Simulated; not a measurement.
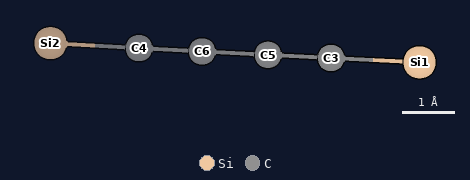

Fig. 1: The structure as given in the input (ball-and-stick view, seen at an oblique angle; atoms are numbered from 1 in the order of the input).

**C$_{4}$Si$_{2}$: a changed input and its effect**

System: C$_{4}$Si$_{2}$, charge +1, multiplicity 2.
Method of run 1: UKS PBE0-D4/def2-TZVP.

The geometry comes from this level: PBE-D4/def2-SVP. Text and figures count atoms from 1; the logs count them from 0 in places.

**Input file, run 1**
```yaml
crystal:
  periodic: [false, false, false]
  atoms:
    - {symbol: Si, position_ang: [0.460767, -0.594789, -3.645440]}
    - {symbol: Si, position_ang: [-0.466892, 0.588501, 3.645673]}
    - {symbol: C, position_ang: [0.242075, -0.307575, -1.896355]}
    - {symbol: C, position_ang: [-0.239905, 0.309828, 1.896265]}
    - {symbol: C, position_ang: [0.084584, -0.103992, -0.650660]}
    - {symbol: C, position_ang: [-0.080639, 0.108026, 0.650507]}
basis:
  gaussian: {orbitals: def2-TZVP, initial_orbitals: start.molden}
total_charge: 1
magnetization: {spin_polarized: true, initial_magnetization: 1}
hamiltonian: {xc: pbe0, dispersion: d4}
scf: {omitted_lower_state_checks: [starts]}
output: {orbitals: {seedname: orbitals}}
```

Launched with:
```bash
dft run in.yaml --threads 4 --pin off --events-out ev --progress --plain --max-ram 8704MiB
```

Hardware: 4 threads of Arm Neoverse V2, 23 GiB of memory available, shared host.

**Output (run 1)**
```
Functional definition: PBE0
  parameter a = 0.25
  parameter kappa = 0.804
  parameter beta = 0.06672455060314922
  exchange = (1 - a)*pbe_x(kappa = kappa, mu = beta*pi^2/3) + a*exact_x
  correlation = pbe_c(beta = beta)
these checks for a lower state are left out or cut short: starts
1256 factors; their error is unknown
mean field evaluation 1: about -19875.9287 eV, gradient 9.6e1 eV
mean field evaluation 2: about -19879.2947 eV, gradient 3.0e0 eV
mean field evaluation 4: about -19879.4280 eV, gradient 2.9e-1 eV
mean field evaluation 8: about -19879.4284 eV, gradient 8.8e-5 eV
mean field -19879.42844448 eV, -730.5555205740 hartree, gradient 5.3e-6 eV, S^2 0.777139; 0 other end points of the search recorded, 0 dependent functions left out
reference -19879.42847777 eV, -730.5555217974 hartree; 26, 25 occupied and 172, 173 virtual orbitals, 1256 factors
Total energy: -19879.57996330 eV, -730.5610887879 hartree
Checks for a lower state left out: starts
```

The input of run 2 differs as follows (lines with − go, lines with + come):
```diff
-hamiltonian: {xc: pbe0, dispersion: d4}
+hamiltonian: {xc: {name: LC-wPBE}}
-output: {orbitals: {seedname: orbitals}}
+output: {forces: true, orbitals: {seedname: orbitals}}
```

How does run 2 compare with run 1?

The total energies belong to different models, so their difference says nothing on which is more stable or more accurate. The HOMO goes from −10.30 to −12.31 eV. The LUMO goes from −8.77 to −6.73 eV. On the same kind of shared host run 2 took about 2.4 times as long.

**Output (run 2)**
```
Functional definition: LC-wPBE
  parameter omega = 0.4/bohr
  exchange = pbe_x_sr(omega) + exact_x_lr(omega)
  correlation = pbe_c
these checks for a lower state are left out or cut short: starts
1224 factors; their error is unknown
369 factors; integrals over basis functions are off by at most 6.4e-5 eV
mean field evaluation 1: about -19880.7309 eV, gradient 7.4e0 eV
mean field evaluation 2: about -19880.9707 eV, gradient 4.3e-1 eV
mean field evaluation 4: about -19880.9623 eV, gradient 3.0e-1 eV
mean field evaluation 8: about -19880.9625 eV, gradient 2.3e-5 eV
mean field evaluation 16: about -19880.9331 eV, gradient 9.4e-1 eV
mean field -19880.96252904 eV, -730.6118971418 hartree, gradient 6.5e-10 eV, S^2 0.860462; 0 other end points of the search recorded, 0 dependent functions left out
the calculation of the forces begins
reference -19880.96252905 eV, -730.6118971421 hartree; 26, 25 occupied and 172, 173 virtual orbitals, 1224 factors
Total energy: -19880.96252905 eV, -730.6118971421 hartree
Atom 0 at     0.460767    -0.594789    -3.645440 Å, force    -0.148248     0.195874     1.191026 eV/Å
Atom 1 at    -0.466892     0.588501     3.645673 Å, force     0.155312    -0.188610    -1.191268 eV/Å
Atom 2 at     0.242075    -0.307575    -1.896355 Å, force    -0.191244     0.243837     1.496073 eV/Å
Atom 3 at    -0.239905     0.309828     1.896265 Å, force     0.189123    -0.246128    -1.495915 eV/Å
Atom 4 at     0.084584    -0.103992    -0.650660 Å, force     0.281877    -0.363689    -2.227620 eV/Å
Atom 5 at    -0.080639     0.108026     0.650507 Å, force    -0.286821     0.358717     2.227706 eV/Å
Dipole moment:    -0.001822    -0.001860     0.000071 e Å
Checks for a lower state left out: starts
```

**The two runs side by side**

```tsv
quantity	run 1	run 2
outcome	converged	converged
total energy (hartree)	−730.561089	−730.611897
HOMO (eV)	−10.30	−12.31
LUMO (eV)	−8.77	−6.73
⟨S²⟩	0.777	0.860
basis functions	198	198
largest force (eV/Å)	–	2.275
wall time (shared host)	18 s	44 s
```

For run 2: ⟨S²⟩ is 0.86 against 0.75 for a pure state: the solution is spin-contaminated.
